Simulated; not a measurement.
Geometry relaxation, with input and output: Ba4InSn11 (part 1 of 2)

System: Ba4InSn11 (Amm2, 16 atoms in the cell).
Method: DFT PBEsol, scalar-relativistic, plane waves, PAW, no spin polarisation.

The structure was built on a prototype by a generator; it need not be a known phase. Figures and captions count atoms from 1; the log counts them from 0 in places.

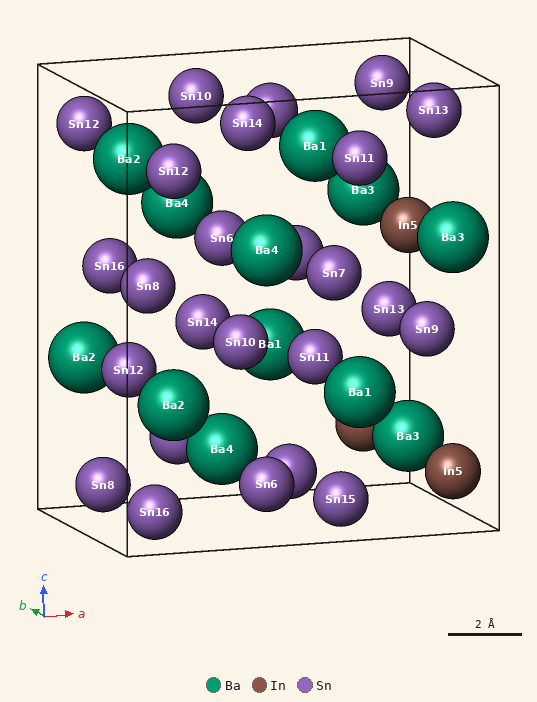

The structure as given in the input (spheres-only view of the cell 2 times as large as that of the calculation, set on its symmetry axes, seen slightly off an axis; atoms are numbered from 1 in the order of the input).

## Input file
```yaml
crystal:
  lattice:
    - [7.23381726, 0.0, 0.0]
    - [-3.61690863, -6.26466951, 0.0]
    - [0.0, 0.0, -10.9469546]
  atoms:
    - { symbol: Ba, position: [0.66666667, 0.33333333, 0.375] }
    - { symbol: Ba, position: [0.66666667, 0.33333333, 0.875] }
    - { symbol: Ba, position: [0.33333333, 0.66666667, 0.125] }
    - { symbol: Ba, position: [0.33333333, 0.66666667, 0.625] }
    - { symbol: In, position: [0.859305, 0.140695, 0.125] }
    - { symbol: Sn, position: [0.859305, 0.140695, 0.625] }
    - { symbol: Sn, position: [0.140695, 0.28139, 0.375] }
    - { symbol: Sn, position: [0.140695, 0.28139, 0.875] }
    - { symbol: Sn, position: [0.28139, 0.140695, 0.125] }
    - { symbol: Sn, position: [0.28139, 0.140695, 0.625] }
    - { symbol: Sn, position: [0.140695, 0.859305, 0.375] }
    - { symbol: Sn, position: [0.140695, 0.859305, 0.875] }
    - { symbol: Sn, position: [0.859305, 0.71861, 0.125] }
    - { symbol: Sn, position: [0.859305, 0.71861, 0.625] }
    - { symbol: Sn, position: [0.71861, 0.859305, 0.375] }
    - { symbol: Sn, position: [0.71861, 0.859305, 0.875] }
basis:
  ecutwfc: 420
kpoints:
  mp_grid: { grid: [6, 6, 4] }
hamiltonian:
  xc: pbesol
scf:
  occupations: { method: gaussian, width: 0.1 }
output:
  forces: true
  stress: true
  eigenvalues: true
  write_density: true
  write_potential: true
  elf: true
  volumetric_format: npy
relax:
  adjacent_minimum: "off"
  f_tol: 0.005
  max_steps: 80
  cell: { stress_tol: 0.05 }
```

Hardware: 4 threads of Intel Xeon (Granite Rapids), 32 GiB of memory available, shared host.

Launched with:
```bash
dft run input.yaml --threads 4 --pin off --max-ram 10240MiB --backend cpu --events-out ev --progress --plain --runs-dir out
```

## Output
```
Engine: dft, x86_64-unknown-linux-gnu
Pseudopotentials: kind: paw
Pseudopotential: Ba, paw, valence charge 10, recommended cutoff 420 eV (normal), Ba.paw
Pseudopotential: In, paw, valence charge 13, recommended cutoff 420 eV (normal), In.paw
Pseudopotential: Sn, paw, valence charge 14, recommended cutoff 420 eV (normal), Sn.paw
Functional definition: PBEsol
  exchange = pbesol_x
  correlation = pbesol_c
Crystal: 16 atoms, lattice volume = 496.088 Å³
Basis set: ecut = 420 eV, 9661 PW (Γ), exchange–correlation on 100×100×150 points (8 copies of the dense FFT grid, shifted against one another)
Bands: 125, of which v1, the nominal top of the filled ones, is band 104 counted from 1 (103 counted from 0)
Symmetry: 4 space group operations
Space group: Amm2 (ITA 38), of the structure as read, at distance tolerance 7.9e-5 Å
k-points: 39 of 144 (time reversal used)
Non-local potential: Ba, projectors of the file, l = 0: 3, l = 1: 2, l = 2: 2, l = 3: 2
Non-local potential: In, projectors of the file, l = 0: 2, l = 1: 2, l = 2: 2, l = 3: 2
Non-local potential: Sn, projectors of the file, l = 0: 2, l = 1: 2, l = 2: 2, l = 3: 2
PAW form: soft (Blöchl's): semilocal exchange-correlation on the pseudo side does not see the compensation charge
PAW frozen core: Ba, regenerated for the run's functional, and the local potential with it (the file was generated under x = pbe(κ = 0.804, μ = 0.2195149727645171), c = pbe(β = 0.06672455060314922))
PAW frozen core: In, regenerated for the run's functional, and the local potential with it (the file was generated under x = pbe(κ = 0.804, μ = 0.2195149727645171), c = pbe(β = 0.06672455060314922))
PAW frozen core: Sn, regenerated for the run's functional, and the local potential with it (the file was generated under x = pbe(κ = 0.804, μ = 0.2195149727645171), c = pbe(β = 0.06672455060314922))
PAW one-centre angular grid: Ba, 194 points (default); XC on 64 Gauss nodes
PAW one-centre angular grid: In, 590 points (default); XC on 64 Gauss nodes
PAW one-centre angular grid: Sn, 590 points (default); XC on 64 Gauss nodes
Initial density: superposition of atomic densities (neutral atoms: chi_scale 0, normalization atom), corrected by the library's trained network
Initial wavefunctions: pseudopotential atomic-orbital guess
Functional: x = pbesol(κ = 0.804, μ = 0.12345679012345678), c = pbesol(β = 0.046)
SCF iter   1: F=—  HF=-94431.747027 eV  |F-HF|=—  |Δ(HF+E_count)|=         —  Δρ=2.04e-3  dr2=2.45e-2  ethr=1.77e-3  ⟨swp⟩=8.9  Hψ=22239  notcnv=0  defer=5
preconditioner: auto → Kerker (q_TF=auto, 2.358 Å⁻¹)  [metal: Δε(μ)=0.025 eV  Ē_g=17.292 eV  σ=0.100 eV  W_gap=0.14  n_scr=110 (ndim 8)  ℏωp=23.5 eV  f_vac=0.000  D(μ)=6.97/eV (n_scr^D=34)]
SCF iter   2: F=—  HF=-94431.730299 eV  |F-HF|=—  |Δ(HF+E_count)|=   1.67e-2  Δρ=1.54e-3  dr2=1.45e-2  ethr=1.18e-5  ⟨swp⟩=2.0  Hψ=9545  notcnv=0  defer=6
SCF iter   3: F=—  HF=-94431.729683 eV  |F-HF|=—  |Δ(HF+E_count)|=   6.16e-4  Δρ=9.73e-4  dr2=3.37e-3  ethr=7.00e-6  ⟨swp⟩=2.0  Hψ=8190  notcnv=0  defer=6
SCF iter   4: F=—  HF=-94431.727761 eV  |F-HF|=—  |Δ(HF+E_count)|=   1.92e-3  Δρ=4.97e-4  dr2=1.15e-3  ethr=1.63e-6  ⟨swp⟩=2.0  Hψ=6696  notcnv=0  defer=6
SCF iter   5: F=—  HF=-94431.727212 eV  |F-HF|=—  |Δ(HF+E_count)|=   5.50e-4  Δρ=1.76e-4  dr2=2.03e-4  ethr=5.57e-7  ⟨swp⟩=2.0  Hψ=8190  notcnv=0  defer=6
SCF iter   6: F=—  HF=-94431.727134 eV  |F-HF|=—  |Δ(HF+E_count)|=   7.83e-5  Δρ=1.01e-4  dr2=5.16e-5  ethr=9.80e-8  ⟨swp⟩=3.0  Hψ=8440  notcnv=0  defer=6
SCF iter   7: F=—  HF=-94431.726989 eV  |F-HF|=—  |Δ(HF+E_count)|=   1.45e-4  Δρ=5.22e-5  dr2=1.04e-5  ethr=2.50e-8  ⟨swp⟩=2.3  Hψ=7499  notcnv=0  defer=6
SCF iter   8: F=—  HF=-94431.726983 eV  |F-HF|=—  |Δ(HF+E_count)|=   5.81e-6  Δρ=8.63e-6  dr2=3.32e-7  ethr=5.03e-9  ⟨swp⟩=2.0  Hψ=8188  notcnv=0  defer=6
SCF iter   9: F=-94431.726983 eV  HF=-94431.726983 eV  |F-HF|=2.33e-9  |Δ(HF+E_count)|=   1.78e-7  Δρ=6.58e-7  dr2=3.91e-9  ethr=4.83e-11  ⟨swp⟩=16.3  Hψ=44432  notcnv=0
SCF 1 converged in 9 iterations: F = -94431.726983 eV  dr2 = 3.91e-9
  greatest PAW one-centre occupation: 0.991 electrons in one spin orbital (limit 2), on the Sn atom at site 13 (counted from 0), in its partial waves of l = 2
relax step   1: F+E_penalty+E_count = -94431.72698280 eV  Δ(F+E_penalty+E_count) = +0.000e0 eV  max|allowed force component| = 1.321e-1 eV/Å  Δτ_max = 0.0000 Å  P = -0.449 GPa  Ω = 496.088 Å³  (9 SCF iters, dr2 threshold 1.00e-7 eV, accepted)
Crystal: 16 atoms, lattice volume = 488.582 Å³
Basis set: ecut = 420 eV, 9503 PW (Γ), exchange–correlation on 100×100×150 points (8 copies of the dense FFT grid, shifted against one another)
Initial density: handed on by an earlier stage of this run
Initial wavefunctions: those handed on with the density
iter 1 solved again at ethr=1.18e-5 eV; its pass at ethr=3.10e-3 eV (dr2=2.45e-2 eV) is discarded
SCF iter   1: F=—  HF=-94431.764029 eV  |F-HF|=—  |Δ(HF+E_count)|=         —  Δρ=1.29e-3  dr2=2.47e-2  ethr=1.18e-5  ⟨swp⟩=1.2  Hψ=28252  notcnv=0
preconditioner: auto → Kerker (q_TF=auto, 2.364 Å⁻¹)  [metal: Δε(μ)=0.009 eV  Ē_g=17.350 eV  σ=0.100 eV  W_gap=0.05  n_scr=110 (ndim 8)  ℏωp=23.7 eV  f_vac=0.000  D(μ)=6.21/eV (n_scr^D=22)]
SCF iter   2: F=—  HF=-94431.760499 eV  |F-HF|=—  |Δ(HF+E_count)|=   3.53e-3  Δρ=8.35e-4  dr2=1.16e-2  ethr=1.18e-5  ⟨swp⟩=1.0  Hψ=4875  notcnv=0
SCF iter   3: F=—  HF=-94431.757587 eV  |F-HF|=—  |Δ(HF+E_count)|=   2.91e-3  Δρ=1.54e-4  dr2=2.30e-4  ethr=5.60e-6  ⟨swp⟩=2.0  Hψ=5653  notcnv=0
SCF iter   4: F=—  HF=-94431.757448 eV  |F-HF|=—  |Δ(HF+E_count)|=   1.40e-4  Δρ=6.63e-5  dr2=3.57e-5  ethr=1.11e-7  ⟨swp⟩=3.0  Hψ=9250  notcnv=0
SCF iter   5: F=—  HF=-94431.757443 eV  |F-HF|=—  |Δ(HF+E_count)|=   4.76e-6  Δρ=1.34e-5  dr2=2.40e-6  ethr=1.73e-8  ⟨swp⟩=3.0  Hψ=8834  notcnv=0
SCF iter   6: F=-94431.757442 eV  HF=-94431.757442 eV  |F-HF|=1.60e-7  |Δ(HF+E_count)|=   4.78e-7  Δρ=4.04e-6  dr2=2.55e-7  ethr=7.73e-10  ⟨swp⟩=14.8  Hψ=44829  notcnv=0
SCF 2 converged in 6 iterations: F = -94431.757442 eV  dr2 = 2.55e-7
  Residual-converged pass: ⟨swp⟩=1.0  Hψ=5032  notcnv=0  max |occ|·‖R‖ = 7.1e-9 eV (tolerance 1.0e-8 eV)  dr2=2.55e-7  dr2_onsite=8.55e-9  max |Δocc| = 1.1e-10
  greatest PAW one-centre occupation: 0.991 electrons in one spin orbital (limit 2), on the Sn atom at site 9 (counted from 0), in its partial waves of l = 2
relax step   2: F+E_penalty+E_count = -94431.75744229 eV  Δ(F+E_penalty+E_count) = -3.046e-2 eV  max|allowed force component| = 6.480e-2 eV/Å  Δτ_max = 0.0554 Å  P = +0.158 GPa  Ω = 488.582 Å³  energy of the carried Pulay correction = +9.944e-4 eV  (6 SCF iters, dr2 threshold 1.60e-6 eV, accepted)
Crystal: 16 atoms, lattice volume = 489.697 Å³
Basis set: ecut = 420 eV, 9507 PW (Γ), exchange–correlation on 100×100×150 points (8 copies of the dense FFT grid, shifted against one another)
iter 1 solved again at ethr=6.71e-7 eV; its pass at ethr=3.10e-3 eV (dr2=1.39e-3 eV) is discarded
SCF iter   1: F=—  HF=-94431.761536 eV  |F-HF|=—  |Δ(HF+E_count)|=         —  Δρ=3.05e-4  dr2=1.58e-3  ethr=6.71e-7  ⟨swp⟩=3.0  Hψ=23499  notcnv=0
preconditioner: auto → Kerker (q_TF=auto, 2.364 Å⁻¹)  [metal: Δε(μ)=0.012 eV  Ē_g=17.367 eV  σ=0.100 eV  W_gap=0.07  n_scr=110 (ndim 8)  ℏωp=23.7 eV  f_vac=0.000  D(μ)=6.33/eV (n_scr^D=34)]
SCF iter   2: F=—  HF=-94431.761393 eV  |F-HF|=—  |Δ(HF+E_count)|=   1.43e-4  Δρ=1.91e-4  dr2=7.45e-4  ethr=6.71e-7  ⟨swp⟩=1.0  Hψ=4875  notcnv=0
SCF iter   3: F=—  HF=-94431.761279 eV  |F-HF|=—  |Δ(HF+E_count)|=   1.14e-4  Δρ=3.97e-5  dr2=2.40e-5  ethr=3.60e-7  ⟨swp⟩=2.0  Hψ=5338  notcnv=0
SCF iter   4: F=—  HF=-94431.761137 eV  |F-HF|=—  |Δ(HF+E_count)|=   1.42e-4  Δρ=2.02e-5  dr2=4.28e-6  ethr=1.16e-8  ⟨swp⟩=3.0  Hψ=9448  notcnv=0
SCF iter   5: F=—  HF=-94431.761137 eV  |F-HF|=—  |Δ(HF+E_count)|=   4.36e-7  Δρ=4.36e-6  dr2=3.32e-7  ethr=2.07e-9  ⟨swp⟩=2.0  Hψ=5357  notcnv=0
SCF iter   6: F=-94431.761137 eV  HF=-94431.761137 eV  |F-HF|=3.07e-8  |Δ(HF+E_count)|=   3.03e-8  Δρ=1.94e-6  dr2=4.94e-8  ethr=1.49e-10  ⟨swp⟩=11.9  Hψ=37496  notcnv=0
SCF 3 converged in 6 iterations: F = -94431.761137 eV  dr2 = 4.94e-8
relax step   3: F+E_penalty+E_count = -94431.76113650 eV  Δ(F+E_penalty+E_count) = -3.694e-3 eV  max|allowed force component| = 1.223e-2 eV/Å  Δτ_max = 0.0087 Å  P = -0.019 GPa  Ω = 489.697 Å³  energy of the carried Pulay correction = +8.457e-4 eV  (6 SCF iters, dr2 threshold 3.09e-7 eV, accepted)
Crystal: 16 atoms, lattice volume = 489.608 Å³
iter 1 solved again at ethr=2.39e-7 eV; its pass at ethr=3.10e-3 eV (dr2=4.94e-4 eV) is discarded
SCF iter   1: F=—  HF=-94431.761509 eV  |F-HF|=—  |Δ(HF+E_count)|=         —  Δρ=1.01e-4  dr2=5.21e-4  ethr=2.39e-7  ⟨swp⟩=2.6  Hψ=18920  notcnv=0
preconditioner: auto → Kerker (q_TF=auto, 2.364 Å⁻¹)  [metal: Δε(μ)=0.009 eV  Ē_g=17.365 eV  σ=0.100 eV  W_gap=0.05  n_scr=110 (ndim 8)  ℏωp=23.7 eV  f_vac=0.000  D(μ)=6.31/eV (n_scr^D=34)]
SCF iter   2: F=—  HF=-94431.761475 eV  |F-HF|=—  |Δ(HF+E_count)|=   3.43e-5  Δρ=6.51e-5  dr2=2.60e-4  ethr=2.39e-7  ⟨swp⟩=1.0  Hψ=4875  notcnv=0
SCF iter   3: F=—  HF=-94431.761440 eV  |F-HF|=—  |Δ(HF+E_count)|=   3.48e-5  Δρ=1.60e-5  dr2=5.94e-6  ethr=1.26e-7  ⟨swp⟩=2.0  Hψ=5154  notcnv=0
SCF iter   4: F=—  HF=-94431.761314 eV  |F-HF|=—  |Δ(HF+E_count)|=   1.26e-4  Δρ=8.65e-6  dr2=7.46e-7  ethr=2.87e-9  ⟨swp⟩=2.0  Hψ=6126  notcnv=0
SCF iter   5: F=—  HF=-94431.761313 eV  |F-HF|=—  |Δ(HF+E_count)|=   8.66e-8  Δρ=2.14e-6  dr2=8.03e-8  ethr=3.60e-10  ⟨swp⟩=2.0  Hψ=8740  notcnv=0
SCF iter   6: F=-94431.761313 eV  HF=-94431.761313 eV  |F-HF|=3.01e-9  |Δ(HF+E_count)|=   1.14e-8  Δρ=7.03e-7  dr2=5.41e-9  ethr=4.52e-12  ⟨swp⟩=9.7  Hψ=31848  notcnv=0
SCF 4 converged in 6 iterations: F = -94431.761313 eV  dr2 = 5.41e-9
relax step   4: F+E_penalty+E_count = -94431.76131348 eV  Δ(F+E_penalty+E_count) = -1.770e-4 eV  max|allowed force component| = 4.222e-3 eV/Å  Δτ_max = 0.0027 Å  P = -0.002 GPa  Ω = 489.608 Å³  energy of the carried Pulay correction = +8.575e-4 eV  (6 SCF iters, dr2 threshold 9.35e-9 eV, accepted)
Basis set: ecut = 420 eV, 9507 PW (Γ), exchange–correlation on 96×96×150 points (8 copies of the dense FFT grid, shifted against one another)
Initial wavefunctions: pseudopotential atomic-orbital guess (no wavefunctions were taken with the density)
iter 1 solved again at ethr=1.04e-6 eV; its pass at ethr=3.10e-3 eV (dr2=2.14e-3 eV) is discarded
SCF iter   1: F=—  HF=-94431.760464 eV  |F-HF|=—  |Δ(HF+E_count)|=         —  Δρ=1.30e-5  dr2=1.46e-7  ethr=1.04e-6  ⟨swp⟩=3.0  Hψ=33067  notcnv=0
eigensolver tolerance schedule: the retry pair's looser diagonalisation over-reported the residual by 14709.47 of it (diagonalisation noise at an unbounded share of the residual, at the tolerance the schedule requests for it); recorded, not acted on — ethr = c·dr2/N_el stays at c = 1.0e-1
preconditioner: auto → Kerker (q_TF=auto, 2.364 Å⁻¹)  [metal: Δε(μ)=0.007 eV  Ē_g=17.366 eV  σ=0.100 eV  W_gap=0.04  n_scr=110 (ndim 8)  ℏωp=23.7 eV  f_vac=0.000  D(μ)=6.30/eV (n_scr^D=26)]
SCF iter   2: F=—  HF=-94431.760503 eV  |F-HF|=—  |Δ(HF+E_count)|=   3.94e-5  Δρ=7.78e-6  dr2=5.17e-8  ethr=7.04e-11  ⟨swp⟩=3.9  Hψ=13194  notcnv=0
SCF iter   3: F=—  HF=-94431.760503 eV  |F-HF|=—  |Δ(HF+E_count)|=   4.83e-8  Δρ=2.25e-6  dr2=1.90e-8  ethr=2.50e-11  ⟨swp⟩=2.0  Hψ=8747  notcnv=0
SCF iter   4: F=—  HF=-94431.760503 eV  |F-HF|=—  |Δ(HF+E_count)|=   6.93e-9  Δρ=1.03e-6  dr2=4.40e-9  ethr=9.16e-12  ⟨swp⟩=3.0  Hψ=9875  notcnv=0
SCF iter   5: F=—  HF=-94431.760503 eV  |F-HF|=—  |Δ(HF+E_count)|=   1.85e-9  Δρ=2.05e-7  dr2=2.47e-10  ethr=2.13e-12  ⟨swp⟩=2.0  Hψ=8736  notcnv=0
SCF iter   6: F=-94431.760503 eV  HF=-94431.760503 eV  |F-HF|=1.46e-11  |Δ(HF+E_count)|=  8.73e-11  Δρ=3.14e-8  dr2=2.12e-11  ethr=1.00e-12  ⟨swp⟩=9.0  Hψ=26442  notcnv=0
SCF 5 converged in 6 iterations: F = -94431.760503 eV  dr2 = 2.12e-11
relax step   5: F+E_penalty+E_count = -94431.76050318 eV  Δ(F+E_penalty+E_count) = +8.103e-4 eV  max|allowed force component| = 4.230e-3 eV/Å  Δτ_max = 0.0000 Å  P = -0.002 GPa  Ω = 489.608 Å³  stress off target by 5.73e-3 GPa  SCF on the basis re-selected at this cell (its energy is not comparable with the rows above)  (6 SCF iters)
```

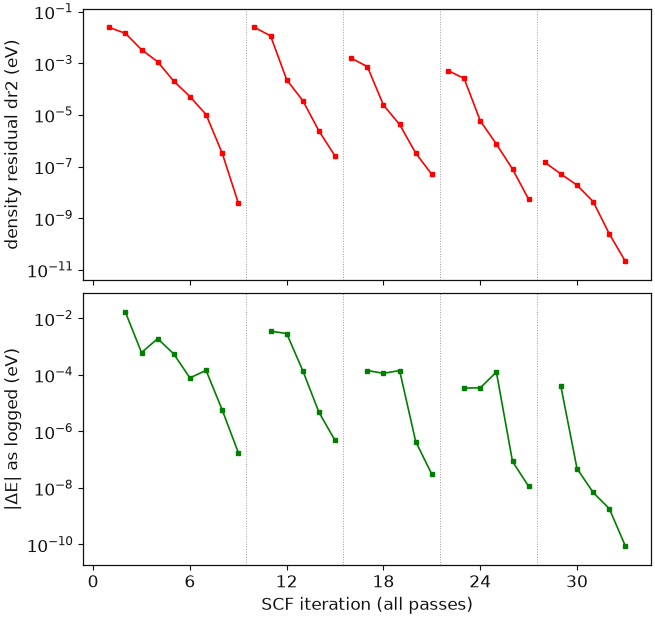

Convergence of the self-consistent field: density residual dr2 and size of the energy change against the SCF iteration. The dotted lines part the SCF passes of the relaxation: geometry steps, rejected trials and re-solves on a re-selected basis. The 5 passes take 6 to 9 iterations each, 33 in all.

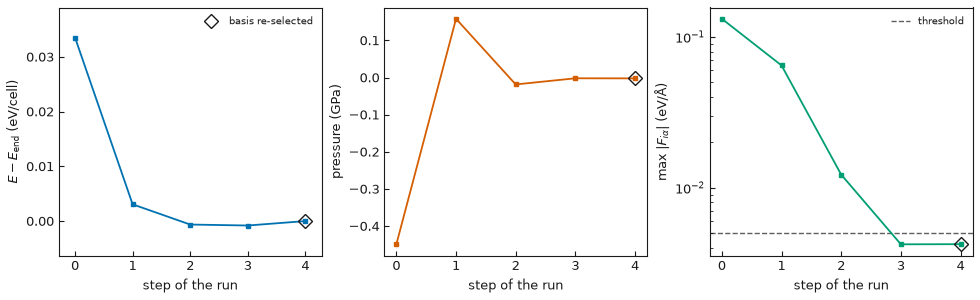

Progress of the relaxation, step by step (the first geometry is step 0 here and step 1 in the log).

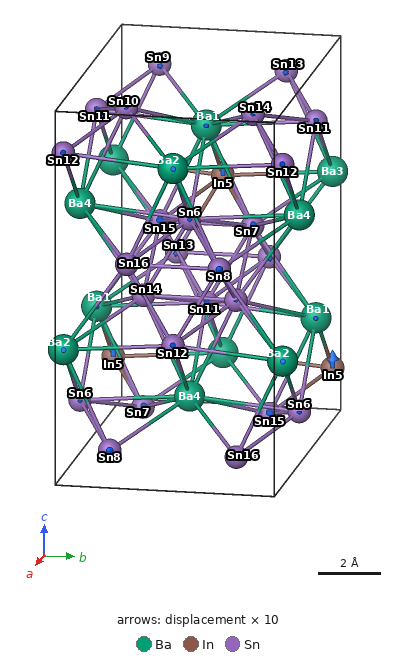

The starting structure with the displacements (without the part carried along by the change of the cell) as blue arrows, magnified 10 times (ball-and-stick view of the cell 2 times as large as that of the calculation, set on its symmetry axes, seen slightly off an axis). Over 3 geometry steps the energy falls by 34.3 meV per cell of the calculation. Largest force component: 0.13 eV/Å at the start, 0.0042 eV/Å at the end. The pressure goes from −0.45 to 0.00 GPa. In5 moves most relative to the cell: 0.063 Å. By element the largest moves are In 0.063 Å, Sn 0.022 Å, Ba 0.012 Å. The drawn cell changes as follows: a 10.947 → 10.997 Å (+0.5 %), b 7.234 → 7.158 Å (−1.1 %), c 12.529 → 12.440 Å (−0.7 %); the volume changes by −1.3 %. Among the contacts that change: In5–Sn13 3.053 → 3.102 Å, Ba3–In5 3.632 → 3.588 Å, Ba1–In5 3.649 → 3.610 Å, Ba1–Sn11 3.632 → 3.595 Å. The space group stays Amm2 (No. 38). A last SCF at the same geometry on a re-selected plane-wave basis shifts the energy by +0.8 meV per cell of the calculation. (Atoms are counted from 1 in the order of the input.)

```
basis re-selected at this cell: Δ(F+E_penalty+E_count) = +8.103e-4 eV, ΔP = -0.000 GPa vs the last step (what re-selecting the basis moved, of the pressure what is left beyond the Pulay correction that the steps carried, after the strain that the cell walked since its last selection, with what the two solves' SCF thresholds leave and, on support functions, any second-order correction that the steps lacked; it is no measure of the basis error at this ecutwfc). The dense FFT grid was sized anew with the basis: this SCF ran on 48×48×75 points, the steps before it on 50×50×75, so part of this shift can come from that change (see relax.cell in the input reference). This SCF's stress stands 5.73e-3 GPa from its target on what of the cell is left free (relax.cell.stress_tol is 5.00e-2 GPa) and its largest allowed force component is 4.23e-3 eV/Å (relax.f_tol is 5.00e-3 eV/Å): within both
SCF converged after 6 iterations
Free energy (F): -94431.760503 eV
Harris-Foulkes:  -94431.760503 eV  (|F-HF|=1.46e-11)
Internal energy: -94431.728998 eV  (E = F + TS)
E sigma→0 (E₀):  -94431.744751 eV
Entropy (-TS):   -0.031505 eV (-1.969 meV/atom)
Fermi energy:    10.117138 eV
--- Per-component energies (eV) ---
  E_band       = -1145.643155
  E_kinetic    = 2982.979391
  E_local      = -13838.764718  (includes V_loc(G=0)·N_el)
  E_nonlocal   = 263.660718
  E_hartree    = 7754.312622
  E_xc         = -5060.071232
  E_vxc        = -1718.006922  (∫ρ·V_xc dr)
  E_paw        = -69356.548124  (= ΣΔE_a)
  E_vpaw       = -4344.136800  (= ΣTr[D̂ρ^β])
  E_aug_tail   = 0.000013  (compensation charges beyond the density's cutoff)
  E_ewald      = -17181.272542
  E_core_change = 3.974872  (= ΣΔE_core)
  E_smearing   = -0.031505  (= −TS)
  E_closure    = 0.000000  (closes the sum)
  Σ components = -94431.760503   (vs F -94431.760503, Δ=0.00e0)
--- Forces (eV/Å), atoms counted from 1 ---
  atom   1  Ba     0.00080449     0.00046447    -0.00274784
  atom   2  Ba     0.00080449     0.00046447     0.00274784
  atom   3  Ba    -0.00055377    -0.00031972     0.00000000
  atom   4  Ba    -0.00087937    -0.00050770     0.00000000
  atom   5  In    -0.00013029    -0.00007523     0.00000000
  atom   6  Sn     0.00328142     0.00189453     0.00000000
  atom   7  Sn     0.00045441     0.00064495     0.00422962
  atom   8  Sn     0.00045441     0.00064495    -0.00422962
  atom   9  Sn    -0.00079227    -0.00205193     0.00000000
  atom  10  Sn    -0.00221326     0.00170581     0.00000000
  atom  11  Sn    -0.00049961    -0.00028845    -0.00159424
  atom  12  Sn    -0.00049961    -0.00028845     0.00159424
  atom  13  Sn    -0.00217316     0.00033984     0.00000000
  atom  14  Sn     0.00037065    -0.00276964     0.00000000
  atom  15  Sn     0.00078575     0.00007106     0.00422962
  atom  16  Sn     0.00078575     0.00007106    -0.00422962
  max |Σ_I F_I| component: 3.74e-8 eV/Å
```
